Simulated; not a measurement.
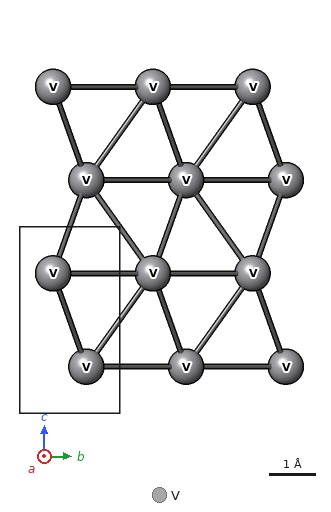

This is the input geometry for a relaxation of crystalline V (a generated structure, set up in P6_3/mmc). Style: ball-and-stick. Shown: the cell of the calculation, repeated 1 × 3 × 2 with one cell outlined, along the a axis.

Case: cell and atoms relaxed from a first guess.

Computed with DFT, PBE, PAW with the program's default frozen-core files, scalar-relativistic.

The input:
```yaml
crystal:
  lattice:
    - [2.5453397903, 0.0, 0.0]
    - [-1.2726698952, 2.2043289197, 0.0]
    - [0.0, 0.0, 4.1234504603]
  atoms:
    - { symbol: V, position: [0.3333333333, 0.6666666667, 0.25], spin: 1.5 }
    - { symbol: V, position: [0.6666666667, 0.3333333333, 0.75], spin: 1.5 }
magnetization:
  spin_polarized: true
kpoints:
  mp_grid: { grid: [18, 18, 10] }
scf:
  occupations: { method: fermi_dirac, width: 0.08 }
hamiltonian:
  xc: pbe
  pseudopotentials: { kind: paw }
output:
  forces: true
  stress: true
relax:
  f_tol: 0.005
  max_steps: 80
  cell: {}
```

Question: Predict the outcome.

Answer: The energy falls by 316 meV per atom in 7 accepted moves (9 points after the start). All forces vanish by symmetry, so only the cell relaxes. Pressure: 44.73 GPa at the start and −0.01 GPa at the end. At 2 points the geometry stayed and the basis and grid were re-selected for the new cell (energy shift of 7.4 meV per atom at most each time). The atoms keep their places relative to the cell (all moves are under 0.005 Å). The drawn cell changes as follows: a = b 2.545 → 2.613 Å (+2.6 %), c 4.123 → 4.688 Å (+13.7 %); the volume changes by +19.8 %. Among the contacts that change: V1–V2 2.532 → 2.787 Å, V1–V1 2.545 → 2.613 Å. The space group stays P6_3/mmc (No. 194). The program noted that the starting moments weren't kept. The run took about 2.6 core-minutes on a shared host.

The structure at the end:

```
V
1.0
     2.61252    0.00000    0.00000
    -1.30626    2.26251    0.00000
     0.00000    0.00000    4.68790
V
2
Direct
  0.33333 0.66667 0.25000
  0.66667 0.33333 0.75000
```

The end point in the same view:

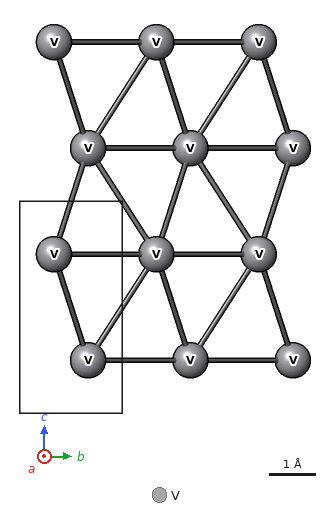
